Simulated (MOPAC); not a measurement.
## Energy and gradient calculation of CH₃NOSi

- system: CH₃NOSi
- method: AM1, closed shell (MOPAC 23.2.5)

The geometry comes from this level: GFN2-xTB.

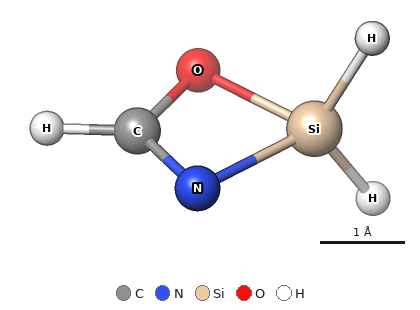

**Figure 1.** The input geometry (ball-and-stick view, seen at a tilt). Bond lengths as drawn: C–H 1.08 Å, C–N 1.28 Å, C–O 1.33 Å, H–Si 1.44 Å, N–Si 1.77 Å and O–Si 1.76 Å.

### Input file (calc.mop)
```
AM1 DISP GRADIENTS BONDS 1SCF AUX(PRECISION=6) THREADS=1
gradient of CH3NOSi

C -0.125000 1 -0.545120 1 -1.015430 1
N 0.122720 1 -1.217460 1 0.048020 1
Si 0.121400 1 0.344100 1 0.885740 1
O -0.209270 1 0.760940 1 -0.789800 1
H -0.260480 1 -0.934790 1 -2.012220 1
H -1.054030 1 0.680980 1 1.654780 1
H 1.404660 1 0.911330 1 1.228920 1
```

Machine: 1 thread of Intel Xeon @ 2.50GHz (Skylake/Cascade Lake), 192 GiB of memory available, shared host.

Run as:
```bash
mopac calc.mop
```

### Log
```
MOPAC v23.2.5
AM1 CALCULATION RESULTS

 *  AM1        - The AM1 Hamiltonian to be used
 *  1SCF       - DO 1 SCF AND THEN STOP
 *  THREADS=1  - MULTI-THREADING NOT USED
 *  AUX        - OUTPUT AUXILIARY INFORMATION
 *  GRADIENTS  - ALL GRADIENTS TO BE PRINTED
 *  DISP       - PRINT DISPERSION AND HYDROGEN BOND ENERGIES
 *  BONDS      - FINAL BOND-ORDER MATRIX TO BE PRINTED
AM1 DISP GRADIENTS BONDS 1SCF AUX(PRECISION=6) THREADS=1
 gradient of CH3NOSi

   ATOM   CHEMICAL          X               Y               Z
  NUMBER   SYMBOL      (ANGSTROMS)     (ANGSTROMS)     (ANGSTROMS)

     1       C         -0.12500000  *  -0.54512000  *  -1.01543000  *
     2       N          0.12272000  *  -1.21746000  *   0.04802000  *
     3      Si          0.12140000  *   0.34410000  *   0.88574000  *
     4       O         -0.20927000  *   0.76094000  *  -0.78980000  *
     5       H         -0.26048000  *  -0.93479000  *  -2.01222000  *
     6       H         -1.05403000  *   0.68098000  *   1.65478000  *
     7       H          1.40466000  *   0.91133000  *   1.22892000  *

          CARTESIAN COORDINATES

    NO.       ATOM           X           Y           Z

     1         C         -0.1250     -0.5451     -1.0154
     2         N          0.1227     -1.2175      0.0480
     3        Si          0.1214      0.3441      0.8857
     4         O         -0.2093      0.7609     -0.7898
     5         H         -0.2605     -0.9348     -2.0122
     6         H         -1.0540      0.6810      1.6548
     7         H          1.4047      0.9113      1.2289

           Empirical Formula: C H3 N O Si  =     7 atoms

      MOLECULAR POINT GROUP   :   Cs

      RHF CALCULATION, NO. OF DOUBLY OCCUPIED LEVELS = 11

 -------------------------------------------------------------------------------
 AM1 DISP GRADIENTS BONDS 1SCF AUX(PRECISION=6) THREADS=1
 gradient of CH3NOSi

     1SCF WAS SPECIFIED, SO BFGS WAS NOT USED
     SCF FIELD WAS ACHIEVED

                              AM1 CALCULATION

          FINAL HEAT OF FORMATION =          5.37341 KCAL/MOL =      22.48234 KJ/MOL

          TOTAL ENERGY            =     -17956.15853 KCAL/MOL = ELECTRONIC ENERGY + CORE-CORE REPULSION
          ENERGY OF ATOMS         =      17961.53194 KCAL/MOL
                              SUM =          5.37341 KCAL/MOL
          DISPERSION ENERGY       =          0.00000 KCAL/MOL
                              SUM =          5.37341 KCAL/MOL = FINAL HEAT OF FORMATION

          TOTAL ENERGY            =       -778.65273 EV
          ELECTRONIC ENERGY       =      -2096.31247 EV
          CORE-CORE REPULSION     =       1317.65974 EV
          COSMO AREA              =        102.52 SQUARE ANGSTROMS
          COSMO VOLUME            =         91.25 CUBIC ANGSTROMS

          GRADIENT NORM           =        177.75857          =       67.18643 PER ATOM
          IONIZATION POTENTIAL    =         10.499683 EV
          HOMO LUMO ENERGIES (EV) =        -10.500 -0.096
          NO. OF FILLED LEVELS    =         11
          MOLECULAR WEIGHT        =         73.1263         POINT GROUP:  Cs

          MOLECULAR DIMENSIONS (Angstroms)

            Atom       Atom       Distance
            H     6    H     5     4.08501
            H     5    H     7     2.38506
            O     4    N     2     2.17172

          SCF CALCULATIONS        =          1

          WALL-CLOCK TIME         =      0.012 SECONDS
          COMPUTATION TIME        =      0.008 SECONDS

          LARGEST ATOMIC GRADIENTS

          Atom     Label                     Cartesian Gradients           Cartesian Coordinates       |Gradient|
                                           X          Y          Z        X          Y          Z

             4       O                  17.278    -84.494     53.749   -0.20927    0.76094   -0.78980    101.620
             1       C                   4.948     73.783     68.829   -0.12500   -0.54512   -1.01543    101.024
             3      Si                 -15.084     -9.943    -92.715    0.12140    0.34410    0.88574     94.459
             2       N                  -7.254     18.159    -31.897    0.12272   -1.21746    0.04802     37.414
             5       H                   3.510      4.095     22.333   -0.26048   -0.93479   -2.01222     22.975
             6       H                  -2.769     -0.883     -9.978   -1.05403    0.68098    1.65478     10.393
             7       H                  -0.629     -0.717    -10.321    1.40466    0.91133    1.22892     10.365

       FINAL  POINT  AND  DERIVATIVES

   PARAMETER     ATOM    TYPE            VALUE        GRADIENT
      1          1  C    CARTESIAN X    -0.125000      4.947953  KCAL/ANGSTROM
      2          1  C    CARTESIAN Y    -0.545120     73.782941  KCAL/ANGSTROM
      3          1  C    CARTESIAN Z    -1.015430     68.829328  KCAL/ANGSTROM
      4          2  N    CARTESIAN X     0.122720     -7.254318  KCAL/ANGSTROM
      5          2  N    CARTESIAN Y    -1.217460     18.158946  KCAL/ANGSTROM
      6          2  N    CARTESIAN Z     0.048020    -31.896926  KCAL/ANGSTROM
      7          3 Si    CARTESIAN X     0.121400    -15.083841  KCAL/ANGSTROM
      8          3 Si    CARTESIAN Y     0.344100     -9.942538  KCAL/ANGSTROM
      9          3 Si    CARTESIAN Z     0.885740    -92.714834  KCAL/ANGSTROM
     10          4  O    CARTESIAN X    -0.209270     17.277605  KCAL/ANGSTROM
     11          4  O    CARTESIAN Y     0.760940    -84.494186  KCAL/ANGSTROM
     12          4  O    CARTESIAN Z    -0.789800     53.748763  KCAL/ANGSTROM
     13          5  H    CARTESIAN X    -0.260480      3.510492  KCAL/ANGSTROM
     14          5  H    CARTESIAN Y    -0.934790      4.094854  KCAL/ANGSTROM
     15          5  H    CARTESIAN Z    -2.012220     22.333207  KCAL/ANGSTROM
     16          6  H    CARTESIAN X    -1.054030     -2.768741  KCAL/ANGSTROM
     17          6  H    CARTESIAN Y     0.680980     -0.882614  KCAL/ANGSTROM
     18          6  H    CARTESIAN Z     1.654780     -9.978116  KCAL/ANGSTROM
     19          7  H    CARTESIAN X     1.404660     -0.629149  KCAL/ANGSTROM
     20          7  H    CARTESIAN Y     0.911330     -0.717405  KCAL/ANGSTROM
     21          7  H    CARTESIAN Z     1.228920    -10.321421  KCAL/ANGSTROM

   ATOM   CHEMICAL          X               Y               Z
  NUMBER   SYMBOL      (ANGSTROMS)     (ANGSTROMS)     (ANGSTROMS)

     1       C         -0.12500000  *  -0.54512000  *  -1.01543000  *
     2       N          0.12272000  *  -1.21746000  *   0.04802000  *
     3      Si          0.12140000  *   0.34410000  *   0.88574000  *
     4       O         -0.20927000  *   0.76094000  *  -0.78980000  *
     5       H         -0.26048000  *  -0.93479000  *  -2.01222000  *
     6       H         -1.05403000  *   0.68098000  *   1.65478000  *
     7       H          1.40466000  *   0.91133000  *   1.22892000  *

                             CARTESIAN COORDINATES

   1    C       -0.125000000    -0.545120000    -1.015430000
   2    N        0.122720000    -1.217460000     0.048020000
   3   Si        0.121400000     0.344100000     0.885740000
   4    O       -0.209270000     0.760940000    -0.789800000
   5    H       -0.260480000    -0.934790000    -2.012220000
   6    H       -1.054030000     0.680980000     1.654780000
   7    H        1.404660000     0.911330000     1.228920000

           Empirical Formula: C H3 N O Si  =     7 atoms

      MOLECULAR POINT GROUP   :   Cs

                  EIGENVALUES
 -40.80748 -33.01120 -22.65239 -17.80752 -16.57673 -16.49581 -15.31766 -12.69329
 -12.44366 -10.84523 -10.49968  -0.09569   0.69572   0.86834   1.69780   2.10325
   3.82170   4.96696   6.10633

              NET ATOMIC CHARGES AND DIPOLE CONTRIBUTIONS

  ATOM NO.   TYPE          CHARGE      No. of ELECS.   s-Pop       p-Pop
    1          C           0.079841        3.9202     1.24547     2.67468
    2          N          -0.536390        5.5364     1.76535     3.77104
    3         Si           1.160050        2.8400     0.87680     1.96315
    4          O          -0.499404        6.4994     1.87495     4.62446
    5          H           0.205061        0.7949     0.79494
    6          H          -0.204579        1.2046     1.20458
    7          H          -0.204579        1.2046     1.20458
 DIPOLE           X         Y         Z       TOTAL
 POINT-CHG.     0.213     0.534     1.501     1.608
 HYBRID        -0.121     0.706    -0.316     0.783
 SUM            0.092     1.241     1.185     1.718

          ATOMIC ORBITAL ELECTRON POPULATIONS

     Atom    s        px        py        pz
    1  C   1.24547   0.84957   0.81119   1.01392
    2  N   1.76535   1.26401   1.44556   1.06147
    3 Si   0.87680   0.75444   0.57777   0.63094
    4  O   1.87495   1.83832   1.26258   1.52356
    5  H   0.79494
    6  H   1.20458
    7  H   1.20458

          BONDING CONTRIBUTION OF EACH M.O.

  1.2046  0.9557  1.4630  1.5185  1.3372  1.2976  1.8675  1.7416  1.5748  1.2646
  0.9664 -1.4108 -1.9580 -1.9061 -1.9455 -2.0494 -2.0685 -2.0085 -1.8446

            (VALENCIES)   BOND ORDERS

     1  C     (3.861)     2  N 1.792     4  O 1.081     5  H 0.907     3 Si 0.045     6  H 0.018     7  H 0.018

     2  N     (2.885)     1  C 1.792     3 Si 0.891     4  O 0.185     5  H 0.010

     3 Si     (3.556)     6  H 0.928     7  H 0.928     2  N 0.891     4  O 0.731     1  C 0.045     5  H 0.031

     4  O     (2.015)     1  C 1.081     3 Si 0.731     2  N 0.185

     5  H     (0.958)     1  C 0.907     3 Si 0.031     2  N 0.010

     6  H     (0.958)     3 Si 0.928     1  C 0.018

     7  H     (0.958)     3 Si 0.928     1  C 0.018

 *                    *
 * JOB ENDED NORMALLY *
 *                    *

 TOTAL JOB TIME:             0.02 SECONDS

 == MOPAC DONE ==
```

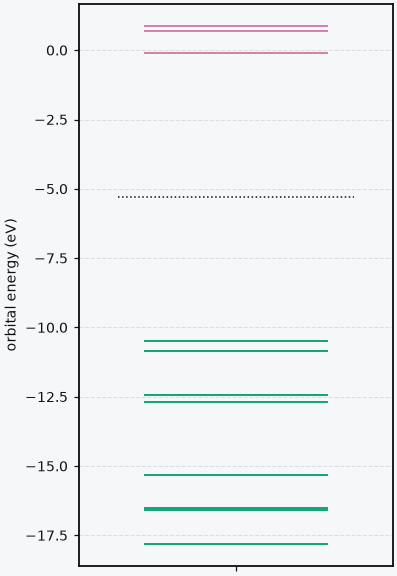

**Figure 2.** Orbital energies near the frontier; the dotted line parts filled from empty levels, and levels within 0.02 eV of each other stand side by side. Highest filled −10.50 eV, lowest empty −0.10 eV, 10.40 eV apart.

### Key numbers

```tsv
quantity	value
outcome	converged
total energy	−28.614960 hartree
dispersion energy	0.000000 hartree
heat of formation	5.37 kcal/mol
basis functions	19
largest force	4.407 eV/Å
HOMO	−10.50 eV
LUMO	−0.10 eV
dipole moment	1.72 D
peak memory	0.11 GiB
```

### Notes

MOPAC's energies along a path are heats of formation.
